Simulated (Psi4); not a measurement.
# CrF2 (SMILES [F][Cr][F]) at UB3LYP/6-31G(d) (Cartesian functions)

What is the vertical quintet–triplet gap of CrF2 at UB3LYP/6-31G* (Cartesian functions)? 

The results are computed with Psi4 1.11.

### 1 The molecule

CrF2 has 3 atoms, charge 0, and is taken as a quintet. As SMILES, `[F][Cr][F]`. The shape comes from GFN2-xTB, which is rough for such elements, and wasn't checked as a minimum.

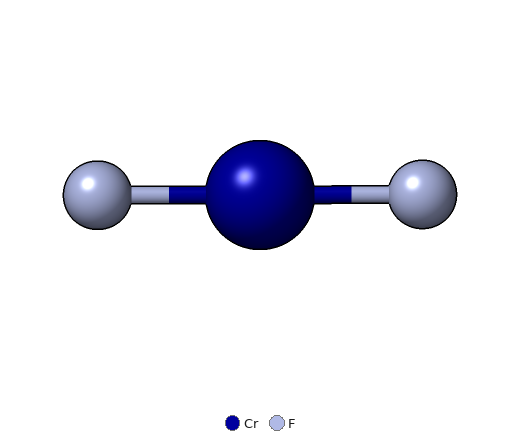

Viewed from a chosen angle; chromium blue, fluorine light blue.

### 2 Energy and forces at UB3LYP/6-31G(d) (Cartesian functions)

crf2.inp reads:

```
memory 1600 mb

molecule {
  0 5
  Cr    -0.000950    -0.000550    -0.000020
  F     -0.015480    -0.019470     1.710100
  F      0.016430     0.020010    -1.710070
  symmetry c1
  no_reorient
  no_com
}

set reference uks
set puream false
set e_convergence 1e-09
set d_convergence 1e-08
set scf_type pk
set dft_radial_points 99
set dft_spherical_points 590
set maxiter 200

e_tot, wfn = gradient("b3lyp/6-31G*", return_wfn=True)
print_variables()
```

Started as:

```
$ psi4 crf2.inp crf2.out -n 1
```

crf2.out, cut to the lines that bear on the results:

```text
[...]
  Running in c1 symmetry.
[...]
  Nuclear repulsion =  146.196586741729220
[...]
  Multiplicity = 5
[...]
  Nalpha       = 23
  Nbeta        = 19
[...]
    Number of basis functions: 69
[...]
   @UKS iter   1: -1243.44346679250930   -3.83153e-01   2.13139e-02 DIIS/ADIIS
[...]
   @UKS iter  12: -1244.10979146473915   -6.48015e-11   9.09288e-09 DIIS
[...]
   @S^2 Observed:                6.004433056E+00
[...]
    Orbital Energies [Eh]
    ---------------------
    Alpha Occupied:
       1A   -215.648469     2A    -24.654472     3A    -24.598833
       4A    -24.598823     5A    -20.948903     6A    -20.940473
       7A    -20.940473     8A     -2.894042     9A     -1.851756
      10A     -1.851304    11A     -1.851304    12A     -1.081215
      13A     -1.059324    14A     -0.404432    15A     -0.376367
      16A     -0.376367    17A     -0.348014    18A     -0.348014
      19A     -0.336924    20A     -0.211037    21A     -0.211037
      22A     -0.171473    23A     -0.171473
    Alpha Virtual:
      24A     -0.109164    25A      0.009872    26A      0.009872
[...]
  @UKS Final Energy: -1244.10979146473915
   => Energetics <=
    Nuclear Repulsion Energy =            146.1965867417292202
    One-Electron Energy =               -2010.6401551153535365
    Two-Electron Energy =                 676.6920601924865650
    DFT Exchange-Correlation Energy =     -56.3582832836013523
    Empirical Dispersion Energy =           0.0000000000000000
    VV10 Nonlocal Energy =                  0.0000000000000000
    Total Energy =                      -1244.1097914647389189
[...]
 Multipole Moments:
 ------------------------------------------------------------------------------------
     Multipole            Electronic (a.u.)      Nuclear  (a.u.)        Total (a.u.)
 ------------------------------------------------------------------------------------
 L = 1.  Multiply by 2.5417464519 to convert [e a0] to [Debye]
 Dipole X            :          0.0239469           -0.0269286           -0.0029817
 Dipole Y            :          0.0140448           -0.0157603           -0.0017156
 Dipole Z            :          0.0002889           -0.0003968           -0.0001080
 Magnitude           :                                                    0.0034417
[...]
  -Total Gradient:
     Atom            X                  Y                   Z
    ------   -----------------  -----------------  -----------------
       1        0.000088339578     0.000050946022    -0.000015977213
       2        0.000628705391     0.000807373914    -0.072154765840
       3       -0.000717375301    -0.000858510046     0.072170738719
[...]
```

Run time: 11 s. Hardware: 1 thread of Intel Xeon Platinum 8488C (Sapphire Rapids), shared host; peak memory 0.54 GiB.

### 3 The triplet

calc.inp reads:

```
memory 1600 MB

molecule system {
  0 3
  Cr    -0.000950    -0.000550    -0.000020
  F     -0.015480    -0.019470     1.710100
  F      0.016430     0.020010    -1.710070
  symmetry c1
}

set basis 6-31G*
set reference uks
set puream false
set e_convergence 1e-09
set d_convergence 1e-08
set scf_type pk
set dft_radial_points 99
set dft_spherical_points 590
set maxiter 200

e, wfn = gradient("b3lyp", return_wfn=True)
oeprop(wfn, "LOWDIN_CHARGES", "WIBERG_LOWDIN_INDICES", "QUADRUPOLE")
```

Started as:

```
$ psi4 calc.inp calc.out -n 1
```

calc.out, cut to the lines that bear on the results:

```text
[...]
  Running in c1 symmetry.
[...]
  Nuclear repulsion =  146.196586741729277
[...]
  Multiplicity = 3
[...]
  Nalpha       = 22
  Nbeta        = 20
[...]
    Number of basis functions: 69
[...]
   @UKS iter   1: -1243.12481141376406   -6.44941e-02   2.57347e-02 DIIS/ADIIS
[...]
   @UKS iter  24: -1244.09724000662118   -2.47610e-10   9.84494e-09 DIIS
[...]
   @S^2 Observed:                2.967289456E+00
[...]
  @UKS Final Energy: -1244.09724000662118
   => Energetics <=
    Nuclear Repulsion Energy =            146.1965867417292770
    One-Electron Energy =               -2007.2196276154395491
    Two-Electron Energy =                 673.0642807125313993
    DFT Exchange-Correlation Energy =     -56.1384798454424470
    Empirical Dispersion Energy =           0.0000000000000000
    VV10 Nonlocal Energy =                  0.0000000000000000
    Total Energy =                      -1244.0972400066211776
[...]
  -Total Gradient:
     Atom            X                  Y                   Z
    ------   -----------------  -----------------  -----------------
       1       -0.000088012762    -0.000014631399    -0.000010912180
       2       -0.000287617472    -0.023960570815     0.000005455173
       3        0.000376038106     0.023975200157     0.000005456024
[...]
 Multipole Moments:
 ------------------------------------------------------------------------------------
     Multipole            Electronic (a.u.)      Nuclear  (a.u.)        Total (a.u.)
 ------------------------------------------------------------------------------------
 L = 1.  Multiply by 2.5417464519 to convert [e a0] to [Debye]
 Dipole X            :          0.0023499           -0.0007947            0.0015552
 Dipole Y            :         -0.0000901            0.0000169           -0.0000732
 Dipole Z            :         -0.0000006           -0.0000000           -0.0000006
 Magnitude           :                                                    0.0015569
 L = 2.  Multiply by 1.3450342976 to convert [e a0^2] to [Debye ang]
 Quadrupole XX       :        -17.0375323            0.0361293          -17.0014030
 Quadrupole XY       :         -2.7146750            2.6024990           -0.1121760
[...]
```

It took 16 s on 1 thread of Intel Xeon Platinum 8488C (Sapphire Rapids), shared host; peak memory 0.54 GiB.

### 4 Summary of results

Level: UB3LYP/6-31G* (Cartesian functions).

| quantity | value |
| --- | --- |
| quintet: total energy | -1244.10979 Eh |
| quintet: dipole moment | 0.01 D |
| quintet: HOMO energy (highest over α and β) | -4.67 eV |
| quintet: LUMO energy (lowest over α and β) | -2.97 eV |
| quintet: ⟨S²⟩ | 6.004 |
| quintet: largest force on an atom | 3.712 eV/Å |
| triplet: total energy | -1244.09724 Eh |
| triplet: dipole moment | 0.00 D |
| triplet: HOMO energy (highest over α and β) | -5.43 eV |
| triplet: LUMO energy (lowest over α and β) | -3.56 eV |
| triplet: ⟨S²⟩ | 2.967 |
| triplet: largest force on an atom | 1.233 eV/Å |
| vertical energy of the triplet above the quintet | 0.342 eV |

**Reading.** At this shape the triplet lies 0.34 eV (7.9 kcal/mol) above the quintet. The largest force (quintet) is 3.71 eV/Å: the shape isn't a stationary point for this species at this level. ⟨S²⟩ (triplet) is 2.97 where a pure triplet has 2.00: the reference is spin-contaminated.
